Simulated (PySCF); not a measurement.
# SiF3: geometry relaxation

- system: SiF3, multiplicity 2
- method: PBE0/def2-TZVP, UKS, dispersion D4 (PySCF 2.14.0)

The atoms were displaced at random from an optimised geometry. Figures and captions count atoms from 1; the log counts them from 0 in places.

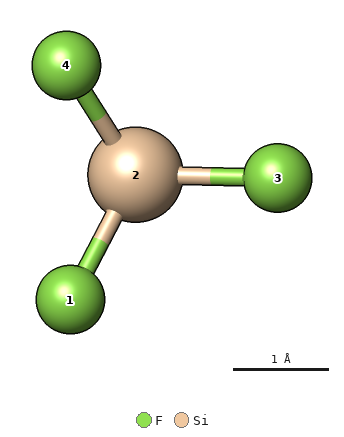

*The input geometry (ball-and-stick view, seen on its broad side; atoms are numbered from 1 in the order of the input).*

The input (calc.py)
```python
from pyscf import gto, dft
from pyscf.geomopt.geometric_solver import kernel as optimise

system = gto.M(
    atom='start.xyz',
    basis='def2-tzvp',
    spin=1,
    verbose=3,
    max_memory=1860,
)

mf = dft.UKS(system)
mf.xc = 'pbe0'
mf = mf.density_fit(auxbasis='def2-universal-jkfit')
mf.max_cycle = 100
mf.disp = 'd4'
mf.conv_tol = 1e-09
mf.grids.level = 4
converged, mol_eq = optimise(mf, maxsteps=100)
print('converged:', converged)
print(mol_eq.tostring())

mf.reset(mol_eq)
system = mol_eq
mf.kernel()
e_final = mf.e_tot
print(f'total energy: {e_final:.8f} hartree')
```

File start.xyz
```
4
F3Si
F      0.750920    -0.477824     1.122298
Si    -0.310537     0.207849     0.204089
F     -0.981087    -0.920967    -0.665277
F      0.485792     1.139680    -0.732270
```

Hardware: 1 thread of AMD EPYC (Zen 5), 24 GiB of memory available, shared host.

Command:
```bash
OMP_NUM_THREADS=1 python calc.py
```

The program's output
```
#|     Arguments passed to driver run_optimizer():      |#
customengine              <pyscf.geomopt.geometric_solver.PySCFEngine object>
maxiter                   100
----------------------------------------------------------
Custom engine selected.
Bonds will be generated from interatomic distances less than 1.20 times sum of covalent radii
12 internal coordinates being used (instead of 12 Cartesians)
Internal coordinate system (atoms numbered from 1):
Distance 1-2
Distance 2-3
Distance 2-4
Angle 1-2-3
Angle 1-2-4
Angle 3-2-4
Translation-X 1-4
Translation-Y 1-4
Translation-Z 1-4
Rotation-A 1-4
Rotation-B 1-4
Rotation-C 1-4
<class 'geometric.internal.Distance'> : 3
<class 'geometric.internal.Angle'> : 3
<class 'geometric.internal.TranslationX'> : 1
<class 'geometric.internal.TranslationY'> : 1
<class 'geometric.internal.TranslationZ'> : 1
<class 'geometric.internal.RotationA'> : 1
<class 'geometric.internal.RotationB'> : 1
<class 'geometric.internal.RotationC'> : 1
> ===== Optimization Info: ====
> Job type: Energy minimization
> Maximum number of optimization cycles: 100
> Initial / maximum trust radius (Angstrom): 0.100 / 0.300
> Convergence Criteria:
> Will converge when all 5 criteria are reached:
>  |Delta-E| < 1.00e-06
>  RMS-Grad  < 3.00e-04
>  Max-Grad  < 4.50e-04
>  RMS-Disp  < 1.20e-03
>  Max-Disp  < 1.80e-03
> === End Optimization Info ===

Geometry optimization cycle 1
Cartesian coordinates (Angstrom)
 Atom        New coordinates             dX        dY        dZ
   F   0.750920  -0.477824   1.122298    0.000000  0.000000  0.000000
  Si  -0.310537   0.207849   0.204089    0.000000  0.000000  0.000000
   F  -0.981087  -0.920967  -0.665277    0.000000  0.000000  0.000000
   F   0.485792   1.139680  -0.732270    0.000000  0.000000  0.000000

WARN: Mole.unit (angstrom) is changed to Bohr

WARN: HOMO -0.201882288366306 >= LUMO -0.201882288366306

converged SCF energy = -588.907418427098  <S^2> = 0.75101604  2S+1 = 2.0010158
--------------- DFUKS_Scanner gradients ---------------
         x                y                z
0 F    -0.0084606792     0.0075029290    -0.0119076719
1 Si     0.0176995160     0.0095221391    -0.0114267923
2 F     0.0037735639     0.0034113777     0.0033229704
3 F    -0.0130251504    -0.0204159650     0.0200123294
----------------------------------------------
cycle 1: E = -588.907418427  dE = -588.907  norm(grad) = 0.0427559
Step    0 : Gradient = 2.138e-02/3.142e-02 (rms/max) Energy = -588.9074184271
Hessian Eigenvalues: 5.00000e-02 5.00000e-02 5.00000e-02 ... 5.64403e-01 5.93213e-01 6.41709e-01

Geometry optimization cycle 2
Cartesian coordinates (Angstrom)
 Atom        New coordinates             dX        dY        dZ
   F   0.751871  -0.493988   1.156033    0.000951 -0.016164  0.033735
  Si  -0.292535   0.195296   0.197401    0.018002 -0.012553 -0.006688
   F  -0.994902  -0.924335  -0.668717   -0.013815 -0.003368 -0.003440
   F   0.481193   1.170898  -0.755912   -0.004599  0.031218 -0.023642
converged SCF energy = -588.908827046206  <S^2> = 0.7510595  2S+1 = 2.0010592
--------------- DFUKS_Scanner gradients ---------------
         x                y                z
0 F    -0.0028367624     0.0022703513    -0.0009446235
1 Si     0.0092306981     0.0011515061    -0.0069009994
2 F    -0.0012988208     0.0007898735     0.0013121458
3 F    -0.0049995120    -0.0042343968     0.0065545556
----------------------------------------------
cycle 2: E = -588.908827046  dE = -0.00140862  norm(grad) = 0.0154327
Step    1 : Displace = 3.039e-02/3.983e-02 (rms/max) Trust = 1.000e-01 (=) Grad = 7.716e-03/1.158e-02 (rms/max) E (change) = -588.9088270462 (-1.409e-03) Quality = 1.062
Hessian Eigenvalues: 4.99962e-02 5.00000e-02 5.00000e-02 ... 4.64787e-01 5.66450e-01 6.04782e-01

Geometry optimization cycle 3
Cartesian coordinates (Angstrom)
 Atom        New coordinates             dX        dY        dZ
   F   0.751109  -0.500616   1.153769   -0.000761 -0.006628 -0.002264
  Si  -0.305895   0.203770   0.209979   -0.013360  0.008474  0.012578
   F  -0.984891  -0.921929  -0.670006    0.010011  0.002406 -0.001289
   F   0.481008   1.167523  -0.765914   -0.000185 -0.003375 -0.010002
converged SCF energy = -588.909042170828  <S^2> = 0.75108667  2S+1 = 2.0010864
--------------- DFUKS_Scanner gradients ---------------
         x                y                z
0 F     0.0006723390    -0.0007615446     0.0000676327
1 Si    -0.0011655783     0.0016015698     0.0005803979
2 F     0.0003577993    -0.0005070456    -0.0003587134
3 F     0.0001771431    -0.0003433798    -0.0002728689
----------------------------------------------
cycle 3: E = -588.909042171  dE = -0.000215125  norm(grad) = 0.00245653
Step    2 : Displace = 1.295e-02/1.963e-02 (rms/max) Trust = 1.414e-01 (+) Grad = 1.228e-03/2.064e-03 (rms/max) E (change) = -588.9090421708 (-2.151e-04) Quality = 0.818
Hessian Eigenvalues: 4.99609e-02 5.00000e-02 5.00000e-02 ... 4.53918e-01 5.65753e-01 6.02221e-01

Geometry optimization cycle 4
Cartesian coordinates (Angstrom)
 Atom        New coordinates             dX        dY        dZ
   F   0.750736  -0.498673   1.155433   -0.000373  0.001943  0.001664
  Si  -0.304213   0.201311   0.207595    0.001682 -0.002459 -0.002384
   F  -0.987611  -0.922444  -0.670627   -0.002720 -0.000515 -0.000620
   F   0.480741   1.168991  -0.765201   -0.000267  0.001468  0.000713
converged SCF energy = -588.909052359372  <S^2> = 0.75108376  2S+1 = 2.0010835
--------------- DFUKS_Scanner gradients ---------------
         x                y                z
0 F     0.0001717850    -0.0002122380     0.0001147332
1 Si     0.0000462258     0.0005259549    -0.0001547412
2 F    -0.0000346101    -0.0001741109    -0.0000751951
3 F    -0.0001282400    -0.0001522449     0.0001334912
----------------------------------------------
cycle 4: E = -588.909052359  dE = -1.01885e-05  norm(grad) = 0.000696448
Step    3 : Displace = 2.764e-03/3.980e-03 (rms/max) Trust = 2.000e-01 (+) Grad = 3.482e-04/5.502e-04 (rms/max) E (change) = -588.9090523594 (-1.019e-05) Quality = 1.067
Hessian Eigenvalues: 4.92711e-02 4.99998e-02 5.00000e-02 ... 4.38393e-01 5.66323e-01 5.93287e-01

Geometry optimization cycle 5
Cartesian coordinates (Angstrom)
 Atom        New coordinates             dX        dY        dZ
   F   0.749824  -0.497607   1.155778   -0.000913  0.001065  0.000345
  Si  -0.304945   0.200936   0.207119   -0.000733 -0.000375 -0.000476
   F  -0.988162  -0.922583  -0.671167   -0.000552 -0.000139 -0.000540
   F   0.480283   1.169050  -0.765409   -0.000458  0.000059 -0.000208
converged SCF energy = -588.909052714759  <S^2> = 0.75108341  2S+1 = 2.0010831
--------------- DFUKS_Scanner gradients ---------------
         x                y                z
0 F     0.0000704624    -0.0000756933     0.0000486819
1 Si     0.0000776386     0.0001515785    -0.0000903657
2 F    -0.0000362806    -0.0000471023    -0.0000085045
3 F    -0.0000556161    -0.0000413065     0.0000693314
----------------------------------------------
cycle 5: E = -588.909052715  dE = -3.55387e-07  norm(grad) = 0.000251888
```

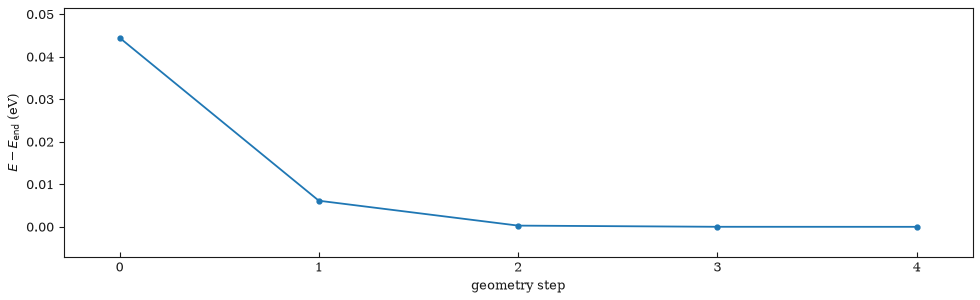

*Progress of the relaxation, step by step (steps are counted from 0).*

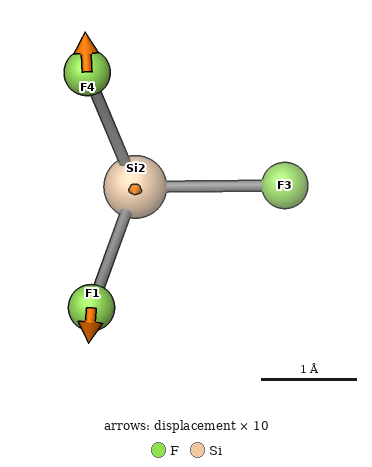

*The starting structure with the displacements as orange arrows, magnified 10 times (ball-and-stick view, seen at a tilt). The two geometries are laid on each other by the best rigid fit.*

After 4 geometry steps the energy has fallen by 0.044 eV. The largest force component goes from 1 to 0.0078 eV/Å. The largest move after the best rigid fit is that of F4, 0.044 Å. By element the largest moves are F 0.044 Å, Si 0.012 Å. Among the contacts that change: Si2–F4 1.542 → 1.581 Å, F1–Si2 1.562 → 1.581 Å, Si2–F3 1.575 → 1.581 Å. Among the angles that change: F1–Si2–F4 105.7° → 108.0°. (Atoms are counted from 1 in the order of the input.)

```
Step    4 : Displace = 4.183e-04/5.467e-04 (rms/max) Trust = 2.828e-01 (+) Grad = 1.259e-04/1.928e-04 (rms/max) E (change) = -588.9090527148 (-3.554e-07) Quality = 0.953
Hessian Eigenvalues: 4.92711e-02 4.99998e-02 5.00000e-02 ... 4.38393e-01 5.66323e-01 5.93287e-01
Converged! =D

converged: True
F           0.74982369       -0.49760746        1.15577778
Si         -0.30494533        0.20093582        0.20711857
F          -0.98816208       -0.92258302       -0.67116657
F           0.48028275        1.16905028       -0.76540915

WARN: HOMO -0.203231084205918 >= LUMO -0.203231084205918

converged SCF energy = -588.909052714798  <S^2> = 0.75108342  2S+1 = 2.0010831
total energy: -588.90905271 hartree
```

Trajectory as extended XYZ (Å, eV, eV/Å), 5 frames, from step=0 to step=4
```
4
Properties=species:S:1:pos:R:3:forces:R:3 step=0 energy=-16024.98723
F     0.7509   -0.4778    1.1223    0.4351  -0.3858   0.6123
Si   -0.3105    0.2078    0.2041   -0.9101  -0.4896   0.5876
F    -0.9811   -0.9210   -0.6653   -0.1940  -0.1754  -0.1709
F     0.4858    1.1397   -0.7323    0.6698   1.0498  -1.0291
4
Properties=species:S:1:pos:R:3:forces:R:3 step=1 energy=-16025.02556
F     0.7519   -0.4940    1.1560    0.1459  -0.1167   0.0486
Si   -0.2925    0.1953    0.1974   -0.4747  -0.0592   0.3549
F    -0.9949   -0.9243   -0.6687    0.0668  -0.0406  -0.0675
F     0.4812    1.1709   -0.7559    0.2571   0.2177  -0.3370
4
Properties=species:S:1:pos:R:3:forces:R:3 step=2 energy=-16025.03141
F     0.7511   -0.5006    1.1538   -0.0346   0.0392  -0.0035
Si   -0.3059    0.2038    0.2100    0.0599  -0.0824  -0.0298
F    -0.9849   -0.9219   -0.6700   -0.0184   0.0261   0.0184
F     0.4810    1.1675   -0.7659   -0.0091   0.0177   0.0140
4
Properties=species:S:1:pos:R:3:forces:R:3 step=3 energy=-16025.03169
F     0.7507   -0.4987    1.1554   -0.0088   0.0109  -0.0059
Si   -0.3042    0.2013    0.2076   -0.0024  -0.0270   0.0080
F    -0.9876   -0.9224   -0.6706    0.0018   0.0090   0.0039
F     0.4807    1.1690   -0.7652    0.0066   0.0078  -0.0069
4
Properties=species:S:1:pos:R:3:forces:R:3 step=4 energy=-16025.03170
F     0.7498   -0.4976    1.1558   -0.0036   0.0039  -0.0025
Si   -0.3049    0.2009    0.2071   -0.0040  -0.0078   0.0046
F    -0.9882   -0.9226   -0.6712    0.0019   0.0024   0.0004
F     0.4803    1.1690   -0.7654    0.0029   0.0021  -0.0036
```

Key numbers

| quantity | value |
| --- | --- |
| outcome | converged |
| total energy | −588.909053 hartree |
| dispersion energy | −0.001794 hartree |
| basis functions | 130 |
| ⟨S²⟩ | 0.751 |
| dipole moment | 1.15 D |
| wall time | 82 s |
| peak memory | 1.2 GiB |
